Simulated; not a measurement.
## Molecular dynamics, with input and output: HfHClF4 (part 1 of 5)

HfHClF4, computed with RKS B3LYP/def2-SVP.

It belongs to a series of runs on one base structure; here: dynamics from the highest image of the converged band. Figures and captions count atoms from 1; the log counts them from 0 in places.

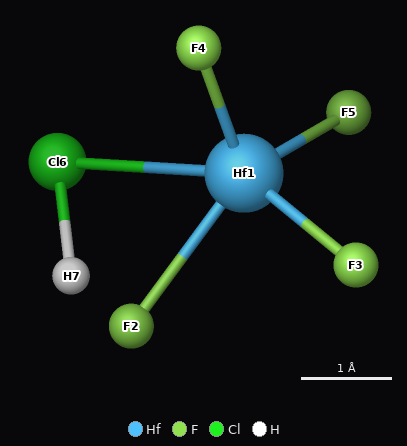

Fig. 1: The input geometry (ball-and-stick view, seen at a tilt; atoms are numbered from 1 in the order of the input). Sticks mark near contacts. Bond lengths as drawn: Cl–H 1.53 Å, Cl–Hf 2.67 Å and F–Hf 1.90 to 2.12 Å.

Summary

- outcome: finished
- mean temperature over the second half: 291 K
- trajectory: 171 steps, 85.5 fs
- ensemble: nve
- temperature in the input: 300.0 K
- time step: 0.5 fs
- potential energy (last step): −24710.8683 eV
- mean-field energy (last step): −24710.8683 eV
- largest force (length of the vector) (last step): 1.358 eV/Å
- hardware: 2 threads of Arm Neoverse V2, 24 GiB of memory available, shared host
- wall time: 12 min (CPU time 23 min)
- peak memory: 0.26 GiB

Notes

So short a trajectory is not equilibrated.

The input
```yaml
crystal:
  periodic: [false, false, false]
  atoms:
    - { symbol: Hf, position_ang: [-0.276706, -0.000647, -0.024033] }
    - { symbol: F, position_ang: [-0.09554, 0.189569, 2.075404] }
    - { symbol: F, position_ang: [1.622029, -0.136963, -0.099226] }
    - { symbol: F, position_ang: [-0.645687, 1.603307, -0.975976] }
    - { symbol: F, position_ang: [-0.743294, -1.511473, -1.084638] }
    - { symbol: Cl, position_ang: [-2.564732, -0.195438, 1.342199] }
    - { symbol: H, position_ang: [-1.28087, 0.051646, 2.142271] }
basis:
  gaussian: { orbitals: def2-SVP }
hamiltonian:
  xc: b3lyp
md:
  timestep: 0.5
  n_steps: 171
  ensemble: nve
  temperature: 300.0
  initial_velocities: maxwell_boltzmann
  seed: 11322
```

Launch command:
```bash
dft run input.yaml --threads 2 --pin off --max-ram 3072MiB --backend cpu --events-out ev --progress --plain --runs-dir out
```

Log
```
Engine: dft, aarch64-unknown-linux-gnu
Functional definition: B3LYP
  parameter a0 = 0.2
  parameter ax = 0.72
  parameter ac = 0.81
  exchange = (1 - a0 - ax)*slater_x + ax*b88_x + a0*exact_x
  correlation = (1 - ac)*vwn_rpa_c + ac*lyp_c
1121 factors; integrals over basis functions are off by at most 4.0e-4 eV
mean field evaluation 1: about -24703.2708 eV, gradient 6.8e1 eV
mean field evaluation 2: about -24661.1471 eV, gradient 1.8e2 eV
mean field evaluation 4: about -24710.7236 eV, gradient 8.4e0 eV
mean field evaluation 8: about -24710.8724 eV, gradient 3.1e-1 eV
mean field evaluation 16: about -24710.8726 eV, gradient 5.6e-5 eV
mean field -24710.87263461 eV, -908.1078196907 hartree, gradient 5.5e-5 eV, S^2 0.000000; 0 other end points of the search recorded, 0 dependent functions left out
the calculation of the forces begins
reference -24710.87294972 eV, -908.1078312708 hartree; 33, 33 occupied and 78, 78 virtual orbitals, 1121 factors
md step     0: t =     0.00 fs  T =   300.0 K  F+E_penalty+E_count = -24710.87263461 eV  E_kin = 0.193890 eV  conserved = -24710.67874461 eV  (28 SCF iters)
these checks for a lower state are left out or cut short: starts, cluster_reference, orbital_swaps, neighbouring_geometries, increment
1121 factors; integrals over basis functions are off by at most 4.0e-4 eV
mean field -24710.87214175 eV, -908.1078015784 hartree, gradient 1.1e-5 eV, S^2 0.000000; 0 other end points of the search recorded, 0 dependent functions left out
the calculation of the forces begins
reference -24710.87245681 eV, -908.1078131567 hartree; 33, 33 occupied and 78, 78 virtual orbitals, 1121 factors
md step     1: t =     0.50 fs  T =   299.2 K  F+E_penalty+E_count = -24710.87214175 eV  E_kin = 0.193397 eV  conserved = -24710.67874479 eV  (32 SCF iters)
[... from here on the SCF iterations and repeated set-up lines of each step are left out, up to the last step ...]
md step     2: t =     1.00 fs  T =   297.0 K  F+E_penalty+E_count = -24710.87070374 eV  E_kin = 0.191960 eV  conserved = -24710.67874341 eV  (32 SCF iters)
md step     3: t =     1.50 fs  T =   293.4 K  F+E_penalty+E_count = -24710.86834651 eV  E_kin = 0.189606 eV  conserved = -24710.67874064 eV  (32 SCF iters)
md step     4: t =     2.00 fs  T =   288.4 K  F+E_penalty+E_count = -24710.86512030 eV  E_kin = 0.186384 eV  conserved = -24710.67873620 eV  (32 SCF iters)
md step     5: t =     2.50 fs  T =   282.2 K  F+E_penalty+E_count = -24710.86109991 eV  E_kin = 0.182370 eV  conserved = -24710.67873034 eV  (33 SCF iters)
md step     6: t =     3.00 fs  T =   274.9 K  F+E_penalty+E_count = -24710.85638245 eV  E_kin = 0.177659 eV  conserved = -24710.67872318 eV  (33 SCF iters)
md step     7: t =     3.50 fs  T =   266.7 K  F+E_penalty+E_count = -24710.85108489 eV  E_kin = 0.172370 eV  conserved = -24710.67871502 eV  (33 SCF iters)
md step     8: t =     4.00 fs  T =   257.8 K  F+E_penalty+E_count = -24710.84534005 eV  E_kin = 0.166634 eV  conserved = -24710.67870612 eV  (33 SCF iters)
md step     9: t =     4.50 fs  T =   248.5 K  F+E_penalty+E_count = -24710.83929226 eV  E_kin = 0.160595 eV  conserved = -24710.67869679 eV  (33 SCF iters)
md step    10: t =     5.00 fs  T =   238.9 K  F+E_penalty+E_count = -24710.83309212 eV  E_kin = 0.154405 eV  conserved = -24710.67868739 eV  (33 SCF iters)
md step    11: t =     5.50 fs  T =   229.3 K  F+E_penalty+E_count = -24710.82689090 eV  E_kin = 0.148213 eV  conserved = -24710.67867827 eV  (33 SCF iters)
md step    12: t =     6.00 fs  T =   220.0 K  F+E_penalty+E_count = -24710.82083500 eV  E_kin = 0.142165 eV  conserved = -24710.67866977 eV  (33 SCF iters)
md step    13: t =     6.50 fs  T =   211.0 K  F+E_penalty+E_count = -24710.81506063 eV  E_kin = 0.136398 eV  conserved = -24710.67866219 eV  (33 SCF iters)
md step    14: t =     7.00 fs  T =   202.7 K  F+E_penalty+E_count = -24710.80968902 eV  E_kin = 0.131033 eV  conserved = -24710.67865580 eV  (33 SCF iters)
md step    15: t =     7.50 fs  T =   195.2 K  F+E_penalty+E_count = -24710.80482249 eV  E_kin = 0.126172 eV  conserved = -24710.67865076 eV  (33 SCF iters)
md step    16: t =     8.00 fs  T =   188.6 K  F+E_penalty+E_count = -24710.80054164 eV  E_kin = 0.121894 eV  conserved = -24710.67864721 eV  (33 SCF iters)
md step    17: t =     8.50 fs  T =   183.0 K  F+E_penalty+E_count = -24710.79690350 eV  E_kin = 0.118258 eV  conserved = -24710.67864515 eV  (29 SCF iters)
md step    18: t =     9.00 fs  T =   178.4 K  F+E_penalty+E_count = -24710.79394126 eV  E_kin = 0.115297 eV  conserved = -24710.67864457 eV  (34 SCF iters)
md step    19: t =     9.50 fs  T =   174.9 K  F+E_penalty+E_count = -24710.79166485 eV  E_kin = 0.113020 eV  conserved = -24710.67864531 eV  (34 SCF iters)
md step    20: t =    10.00 fs  T =   172.4 K  F+E_penalty+E_count = -24710.79006296 eV  E_kin = 0.111416 eV  conserved = -24710.67864724 eV  (33 SCF iters)
md step    21: t =    10.50 fs  T =   170.9 K  F+E_penalty+E_count = -24710.78910560 eV  E_kin = 0.110456 eV  conserved = -24710.67865010 eV  (33 SCF iters)
md step    22: t =    11.00 fs  T =   170.3 K  F+E_penalty+E_count = -24710.78874780 eV  E_kin = 0.110094 eV  conserved = -24710.67865367 eV  (33 SCF iters)
md step    23: t =    11.50 fs  T =   170.6 K  F+E_penalty+E_count = -24710.78893332 eV  E_kin = 0.110276 eV  conserved = -24710.67865772 eV  (33 SCF iters)
md step    24: t =    12.00 fs  T =   171.6 K  F+E_penalty+E_count = -24710.78959848 eV  E_kin = 0.110937 eV  conserved = -24710.67866198 eV  (33 SCF iters)
md step    25: t =    12.50 fs  T =   173.3 K  F+E_penalty+E_count = -24710.79067609 eV  E_kin = 0.112010 eV  conserved = -24710.67866624 eV  (33 SCF iters)
md step    26: t =    13.00 fs  T =   175.5 K  F+E_penalty+E_count = -24710.79209854 eV  E_kin = 0.113428 eV  conserved = -24710.67867037 eV  (33 SCF iters)
md step    27: t =    13.50 fs  T =   178.1 K  F+E_penalty+E_count = -24710.79380033 eV  E_kin = 0.115126 eV  conserved = -24710.67867424 eV  (33 SCF iters)
md step    28: t =    14.00 fs  T =   181.1 K  F+E_penalty+E_count = -24710.79571978 eV  E_kin = 0.117042 eV  conserved = -24710.67867776 eV  (33 SCF iters)
md step    29: t =    14.50 fs  T =   184.3 K  F+E_penalty+E_count = -24710.79779938 eV  E_kin = 0.119119 eV  conserved = -24710.67868049 eV  (33 SCF iters)
md step    30: t =    15.00 fs  T =   187.7 K  F+E_penalty+E_count = -24710.79998768 eV  E_kin = 0.121304 eV  conserved = -24710.67868347 eV  (33 SCF iters)
md step    31: t =    15.50 fs  T =   191.2 K  F+E_penalty+E_count = -24710.80223555 eV  E_kin = 0.123549 eV  conserved = -24710.67868633 eV  (33 SCF iters)
md step    32: t =    16.00 fs  T =   194.7 K  F+E_penalty+E_count = -24710.80449662 eV  E_kin = 0.125807 eV  conserved = -24710.67868914 eV  (33 SCF iters)
md step    33: t =    16.50 fs  T =   198.1 K  F+E_penalty+E_count = -24710.80672519 eV  E_kin = 0.128033 eV  conserved = -24710.67869202 eV  (33 SCF iters)
md step    34: t =    17.00 fs  T =   201.4 K  F+E_penalty+E_count = -24710.80887446 eV  E_kin = 0.130179 eV  conserved = -24710.67869506 eV  (33 SCF iters)
md step    35: t =    17.50 fs  T =   204.5 K  F+E_penalty+E_count = -24710.81089499 eV  E_kin = 0.132197 eV  conserved = -24710.67869835 eV  (29 SCF iters)
md step    36: t =    18.00 fs  T =   207.4 K  F+E_penalty+E_count = -24710.81273386 eV  E_kin = 0.134032 eV  conserved = -24710.67870189 eV  (33 SCF iters)
md step    37: t =    18.50 fs  T =   209.9 K  F+E_penalty+E_count = -24710.81433447 eV  E_kin = 0.135629 eV  conserved = -24710.67870561 eV  (33 SCF iters)
md step    38: t =    19.00 fs  T =   211.9 K  F+E_penalty+E_count = -24710.81563770 eV  E_kin = 0.136928 eV  conserved = -24710.67870938 eV  (33 SCF iters)
md step    39: t =    19.50 fs  T =   213.3 K  F+E_penalty+E_count = -24710.81658401 eV  E_kin = 0.137871 eV  conserved = -24710.67871299 eV  (33 SCF iters)
md step    40: t =    20.00 fs  T =   214.1 K  F+E_penalty+E_count = -24710.81711686 eV  E_kin = 0.138401 eV  conserved = -24710.67871616 eV  (33 SCF iters)
md step    41: t =    20.50 fs  T =   214.2 K  F+E_penalty+E_count = -24710.81718718 eV  E_kin = 0.138469 eV  conserved = -24710.67871856 eV  (33 SCF iters)
md step    42: t =    21.00 fs  T =   213.6 K  F+E_penalty+E_count = -24710.81675840 eV  E_kin = 0.138039 eV  conserved = -24710.67871985 eV  (33 SCF iters)
md step    43: t =    21.50 fs  T =   212.1 K  F+E_penalty+E_count = -24710.81581187 eV  E_kin = 0.137092 eV  conserved = -24710.67871970 eV  (33 SCF iters)
md step    44: t =    22.00 fs  T =   209.9 K  F+E_penalty+E_count = -24710.81435167 eV  E_kin = 0.135634 eV  conserved = -24710.67871787 eV  (33 SCF iters)
md step    45: t =    22.50 fs  T =   206.9 K  F+E_penalty+E_count = -24710.81240842 eV  E_kin = 0.133694 eV  conserved = -24710.67871422 eV  (33 SCF iters)
md step    46: t =    23.00 fs  T =   203.2 K  F+E_penalty+E_count = -24710.81004142 eV  E_kin = 0.131333 eV  conserved = -24710.67870873 eV  (33 SCF iters)
md step    47: t =    23.50 fs  T =   199.0 K  F+E_penalty+E_count = -24710.80733846 eV  E_kin = 0.128637 eV  conserved = -24710.67870159 eV  (33 SCF iters)
md step    48: t =    24.00 fs  T =   194.5 K  F+E_penalty+E_count = -24710.80441311 eV  E_kin = 0.125720 eV  conserved = -24710.67869313 eV  (33 SCF iters)
md step    49: t =    24.50 fs  T =   189.9 K  F+E_penalty+E_count = -24710.80139919 eV  E_kin = 0.122716 eV  conserved = -24710.67868367 eV  (33 SCF iters)
md step    50: t =    25.00 fs  T =   185.3 K  F+E_penalty+E_count = -24710.79844350 eV  E_kin = 0.119769 eV  conserved = -24710.67867421 eV  (33 SCF iters)
md step    51: t =    25.50 fs  T =   181.1 K  F+E_penalty+E_count = -24710.79569466 eV  E_kin = 0.117029 eV  conserved = -24710.67866534 eV  (33 SCF iters)
md step    52: t =    26.00 fs  T =   177.4 K  F+E_penalty+E_count = -24710.79329222 eV  E_kin = 0.114634 eV  conserved = -24710.67865782 eV  (33 SCF iters)
md step    53: t =    26.50 fs  T =   174.4 K  F+E_penalty+E_count = -24710.79135417 eV  E_kin = 0.112702 eV  conserved = -24710.67865249 eV  (29 SCF iters)
md step    54: t =    27.00 fs  T =   172.2 K  F+E_penalty+E_count = -24710.78996472 eV  E_kin = 0.111315 eV  conserved = -24710.67865008 eV  (33 SCF iters)
md step    55: t =    27.50 fs  T =   171.0 K  F+E_penalty+E_count = -24710.78916374 eV  E_kin = 0.110513 eV  conserved = -24710.67865108 eV  (33 SCF iters)
md step    56: t =    28.00 fs  T =   170.6 K  F+E_penalty+E_count = -24710.78893937 eV  E_kin = 0.110284 eV  conserved = -24710.67865571 eV  (33 SCF iters)
md step    57: t =    28.50 fs  T =   171.1 K  F+E_penalty+E_count = -24710.78922559 eV  E_kin = 0.110562 eV  conserved = -24710.67866398 eV  (33 SCF iters)
md step    58: t =    29.00 fs  T =   172.1 K  F+E_penalty+E_count = -24710.78990578 eV  E_kin = 0.111231 eV  conserved = -24710.67867464 eV  (33 SCF iters)
md step    59: t =    29.50 fs  T =   173.5 K  F+E_penalty+E_count = -24710.79082719 eV  E_kin = 0.112141 eV  conserved = -24710.67868641 eV  (33 SCF iters)
md step    60: t =    30.00 fs  T =   175.0 K  F+E_penalty+E_count = -24710.79182337 eV  E_kin = 0.113126 eV  conserved = -24710.67869728 eV  (34 SCF iters)
md step    61: t =    30.50 fs  T =   176.5 K  F+E_penalty+E_count = -24710.79274643 eV  E_kin = 0.114042 eV  conserved = -24710.67870470 eV  (33 SCF iters)
md step    62: t =    31.00 fs  T =   177.6 K  F+E_penalty+E_count = -24710.79350461 eV  E_kin = 0.114798 eV  conserved = -24710.67870630 eV  (33 SCF iters)
md step    63: t =    31.50 fs  T =   178.5 K  F+E_penalty+E_count = -24710.79409654 eV  E_kin = 0.115396 eV  conserved = -24710.67870063 eV  (33 SCF iters)
md step    64: t =    32.00 fs  T =   179.4 K  F+E_penalty+E_count = -24710.79463090 eV  E_kin = 0.115943 eV  conserved = -24710.67868820 eV  (34 SCF iters)
md step    65: t =    32.50 fs  T =   180.5 K  F+E_penalty+E_count = -24710.79531766 eV  E_kin = 0.116646 eV  conserved = -24710.67867135 eV  (33 SCF iters)
md step    66: t =    33.00 fs  T =   182.2 K  F+E_penalty+E_count = -24710.79642612 eV  E_kin = 0.117771 eV  conserved = -24710.67865501 eV  (33 SCF iters)
md step    67: t =    33.50 fs  T =   185.0 K  F+E_penalty+E_count = -24710.79821058 eV  E_kin = 0.119566 eV  conserved = -24710.67864485 eV  (33 SCF iters)
md step    68: t =    34.00 fs  T =   189.0 K  F+E_penalty+E_count = -24710.80082523 eV  E_kin = 0.122180 eV  conserved = -24710.67864550 eV  (33 SCF iters)
md step    69: t =    34.50 fs  T =   194.3 K  F+E_penalty+E_count = -24710.80425635 eV  E_kin = 0.125598 eV  conserved = -24710.67865845 eV  (33 SCF iters)
md step    70: t =    35.00 fs  T =   200.6 K  F+E_penalty+E_count = -24710.80830063 eV  E_kin = 0.129619 eV  conserved = -24710.67868152 eV  (33 SCF iters)
md step    71: t =    35.50 fs  T =   207.2 K  F+E_penalty+E_count = -24710.81260037 eV  E_kin = 0.133891 eV  conserved = -24710.67870939 eV  (29 SCF iters)
md step    72: t =    36.00 fs  T =   213.5 K  F+E_penalty+E_count = -24710.81672564 eV  E_kin = 0.137990 eV  conserved = -24710.67873531 eV  (33 SCF iters)
md step    73: t =    36.50 fs  T =   219.0 K  F+E_penalty+E_count = -24710.82027605 eV  E_kin = 0.141522 eV  conserved = -24710.67875388 eV  (33 SCF iters)
md step    74: t =    37.00 fs  T =   223.1 K  F+E_penalty+E_count = -24710.82296784 eV  E_kin = 0.144206 eV  conserved = -24710.67876171 eV  (33 SCF iters)
md step    75: t =    37.50 fs  T =   225.8 K  F+E_penalty+E_count = -24710.82468647 eV  E_kin = 0.145928 eV  conserved = -24710.67875807 eV  (33 SCF iters)
md step    76: t =    38.00 fs  T =   227.1 K  F+E_penalty+E_count = -24710.82549675 eV  E_kin = 0.146752 eV  conserved = -24710.67874475 eV  (33 SCF iters)
md step    77: t =    38.50 fs  T =   227.3 K  F+E_penalty+E_count = -24710.82561637 eV  E_kin = 0.146891 eV  conserved = -24710.67872491 eV  (33 SCF iters)
md step    78: t =    39.00 fs  T =   226.9 K  F+E_penalty+E_count = -24710.82536668 eV  E_kin = 0.146664 eV  conserved = -24710.67870223 eV  (33 SCF iters)
md step    79: t =    39.50 fs  T =   226.6 K  F+E_penalty+E_count = -24710.82511428 eV  E_kin = 0.146434 eV  conserved = -24710.67868028 eV  (33 SCF iters)
md step    80: t =    40.00 fs  T =   226.8 K  F+E_penalty+E_count = -24710.82521313 eV  E_kin = 0.146551 eV  conserved = -24710.67866226 eV  (33 SCF iters)
md step    81: t =    40.50 fs  T =   227.9 K  F+E_penalty+E_count = -24710.82595299 eV  E_kin = 0.147302 eV  conserved = -24710.67865076 eV  (33 SCF iters)
md step    82: t =    41.00 fs  T =   230.3 K  F+E_penalty+E_count = -24710.82751705 eV  E_kin = 0.148869 eV  conserved = -24710.67864781 eV  (33 SCF iters)
md step    83: t =    41.50 fs  T =   234.1 K  F+E_penalty+E_count = -24710.82994984 eV  E_kin = 0.151295 eV  conserved = -24710.67865477 eV  (33 SCF iters)
md step    84: t =    42.00 fs  T =   239.0 K  F+E_penalty+E_count = -24710.83313750 eV  E_kin = 0.154465 eV  conserved = -24710.67867204 eV  (33 SCF iters)
md step    85: t =    42.50 fs  T =   244.6 K  F+E_penalty+E_count = -24710.83680457 eV  E_kin = 0.158106 eV  conserved = -24710.67869864 eV  (33 SCF iters)
md step    86: t =    43.00 fs  T =   250.4 K  F+E_penalty+E_count = -24710.84053413 eV  E_kin = 0.161803 eV  conserved = -24710.67873159 eV  (33 SCF iters)
md step    87: t =    43.50 fs  T =   255.4 K  F+E_penalty+E_count = -24710.84381969 eV  E_kin = 0.165054 eV  conserved = -24710.67876540 eV  (33 SCF iters)
md step    88: t =    44.00 fs  T =   259.0 K  F+E_penalty+E_count = -24710.84615541 eV  E_kin = 0.167363 eV  conserved = -24710.67879206 eV  (33 SCF iters)
md step    89: t =    44.50 fs  T =   260.5 K  F+E_penalty+E_count = -24710.84716198 eV  E_kin = 0.168360 eV  conserved = -24710.67880215 eV  (29 SCF iters)
md step    90: t =    45.00 fs  T =   259.8 K  F+E_penalty+E_count = -24710.84672745 eV  E_kin = 0.167939 eV  conserved = -24710.67878876 eV  (33 SCF iters)
md step    91: t =    45.50 fs  T =   257.4 K  F+E_penalty+E_count = -24710.84511338 eV  E_kin = 0.166363 eV  conserved = -24710.67875001 eV  (33 SCF iters)
md step    92: t =    46.00 fs  T =   254.2 K  F+E_penalty+E_count = -24710.84296816 eV  E_kin = 0.164274 eV  conserved = -24710.67869411 eV  (33 SCF iters)
md step    93: t =    46.50 fs  T =   251.5 K  F+E_penalty+E_count = -24710.84119103 eV  E_kin = 0.162552 eV  conserved = -24710.67863871 eV  (33 SCF iters)
md step    94: t =    47.00 fs  T =   250.7 K  F+E_penalty+E_count = -24710.84065598 eV  E_kin = 0.162051 eV  conserved = -24710.67860508 eV  (33 SCF iters)
md step    95: t =    47.50 fs  T =   252.6 K  F+E_penalty+E_count = -24710.84188693 eV  E_kin = 0.163279 eV  conserved = -24710.67860815 eV  (33 SCF iters)
md step    96: t =    48.00 fs  T =   257.1 K  F+E_penalty+E_count = -24710.84483409 eV  E_kin = 0.166186 eV  conserved = -24710.67864818 eV  (35 SCF iters)
md step    97: t =    48.50 fs  T =   263.3 K  F+E_penalty+E_count = -24710.84887279 eV  E_kin = 0.170163 eV  conserved = -24710.67871002 eV  (35 SCF iters)
md step    98: t =    49.00 fs  T =   269.6 K  F+E_penalty+E_count = -24710.85303395 eV  E_kin = 0.174263 eV  conserved = -24710.67877097 eV  (35 SCF iters)
md step    99: t =    49.50 fs  T =   274.7 K  F+E_penalty+E_count = -24710.85635274 eV  E_kin = 0.177542 eV  conserved = -24710.67881115 eV  (34 SCF iters)
md step   100: t =    50.00 fs  T =   277.5 K  F+E_penalty+E_count = -24710.85817897 eV  E_kin = 0.179358 eV  conserved = -24710.67882068 eV  (33 SCF iters)
md step   101: t =    50.50 fs  T =   277.8 K  F+E_penalty+E_count = -24710.85833835 eV  E_kin = 0.179538 eV  conserved = -24710.67880064 eV  (33 SCF iters)
md step   102: t =    51.00 fs  T =   276.0 K  F+E_penalty+E_count = -24710.85712373 eV  E_kin = 0.178364 eV  conserved = -24710.67875979 eV  (33 SCF iters)
md step   103: t =    51.50 fs  T =   273.0 K  F+E_penalty+E_count = -24710.85516255 eV  E_kin = 0.176452 eV  conserved = -24710.67871048 eV  (33 SCF iters)
```
